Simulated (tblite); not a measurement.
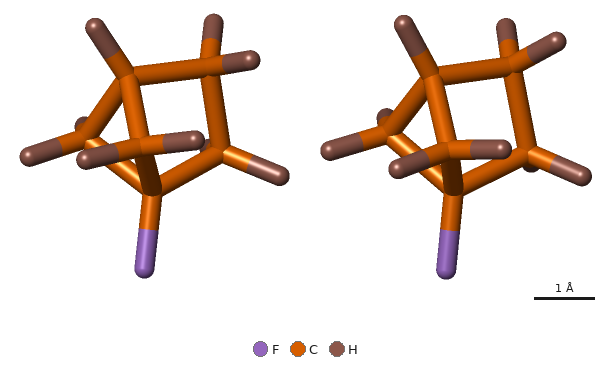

Two geometries of C6H9F, drawn at one scale. One is the start of a relaxation, the other its converged end. Style: stick. Shown from a free direction.

Theory: GFN2-xTB geometry optimisation, gas phase in tblite. 

**Which geometry has the lower energy?**

The right one is the relaxed one. An H atom moves most after the best rigid fit: 0.40 Å. Largest moves by element: H 0.40 Å, F 0.15 Å, C 0.09 Å. Near-neighbour distances that change, for instance: C–F 1.330 → 1.367 Å, C–H 1.113 → 1.089 Å, C–C 1.504 → 1.528 Å, C–H 1.067 → 1.085 Å. Among the angles between lasting bonds that change: C–C–H 103.9° → 113.3°, C–C–H 104.9° → 112.5°, H–C–H 117.9° → 110.6°. After 35 geometry steps the energy has fallen by 13.1 kcal/mol. The run took 0.29 s on 1 thread of Arm Neoverse N1, on a shared host.
